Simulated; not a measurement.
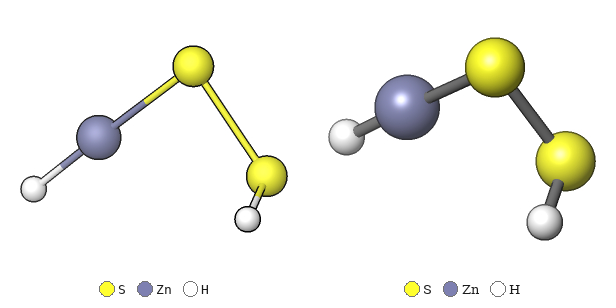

Both panels show the same species.

Description:

The molecule is H2S2Zn. The point group is C1. Coordination: 2 S bent; 1 Zn linear.

The parts below concern this one geometry. Atoms keep their numbers from picture to picture. The computed structure is the end point of a PBE0-D4/def2-TZVP optimisation. No frequency run is at hand to confirm it as a minimum.

**Shape**

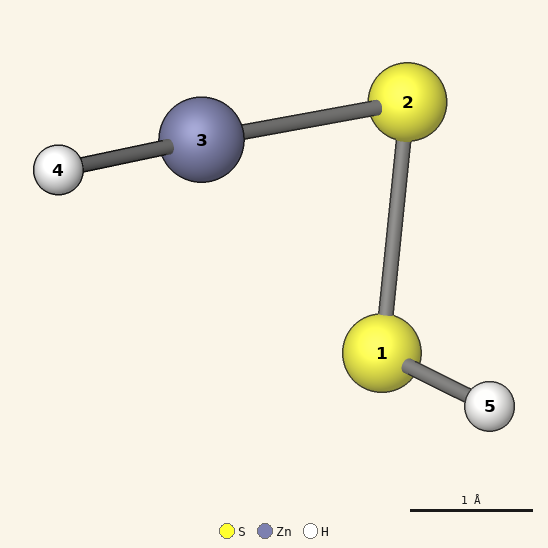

No frequency run is at hand to confirm it as a minimum.

Give the bond lengths.

```tsv
bond	length (Å)
S1–S2	2.091
S1–H5	1.347
S2–Zn3	2.184
Zn3–H4	1.528
```

**Dipole moment**

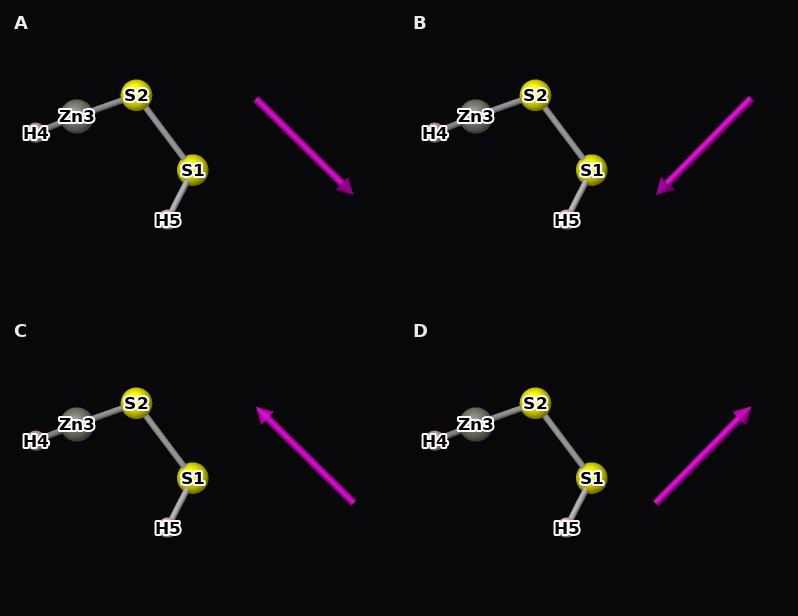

The same molecule four times, each with an arrow. No frequency run is at hand to confirm it as a minimum. Method: RKS PBE0-D4/def2-TZVP.

> Which arrow points along the dipole moment, from the negative to the positive end?

B. The dipole moment is 1.12 D; it points from the side of S2 to the side of H4 (the outermost atoms at the two ends).

**Electronic properties**

No frequency run is at hand to confirm it as a minimum. Properties computed with RKS PBE0-D4/def2-TZVPP.

What does the calculation give?

- HOMO energy (Kohn–Sham orbital): −6.99 eV
- LUMO energy (Kohn–Sham orbital): −1.22 eV
- HOMO–LUMO gap: 5.77 eV

**Charges**

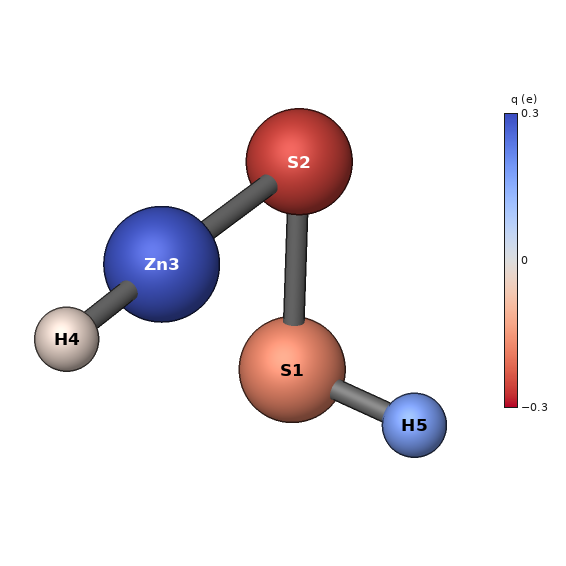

Atoms are coloured by their Mulliken charges. No frequency run is at hand to confirm it as a minimum. Method: RKS PBE0-D4/def2-TZVP.

> Which atom carries the highest charge (most positive or least negative)?

Zn3 (0.28 e).

> And the lowest?

S2 (−0.26 e).

List the Mulliken charges.

```json
{"atom": "S1", "value (e)": "−0.17"}
{"atom": "S2", "value (e)": "−0.26"}
{"atom": "Zn3", "value (e)": "0.28"}
{"atom": "H4", "value (e)": "−0.03"}
{"atom": "H5", "value (e)": "0.18"}
```

Mulliken values depend strongly on the basis set and can even reverse the polarity of a bond.

Wall-clock times with 5 atoms in the input: PBE0-D4/def2-TZVPP, 3.2 s; PBE0-D4/def2-TZVP, 22 s. They ran on 2 threads of Arm Neoverse V2. Launch command: `dft run in.yaml --threads 2 --pin off --events-out ev --progress --plain --max-ram 4352MiB`. The times give a sense of scale, and aren't a controlled comparison. The hosts were shared with other jobs. The program was a development build.
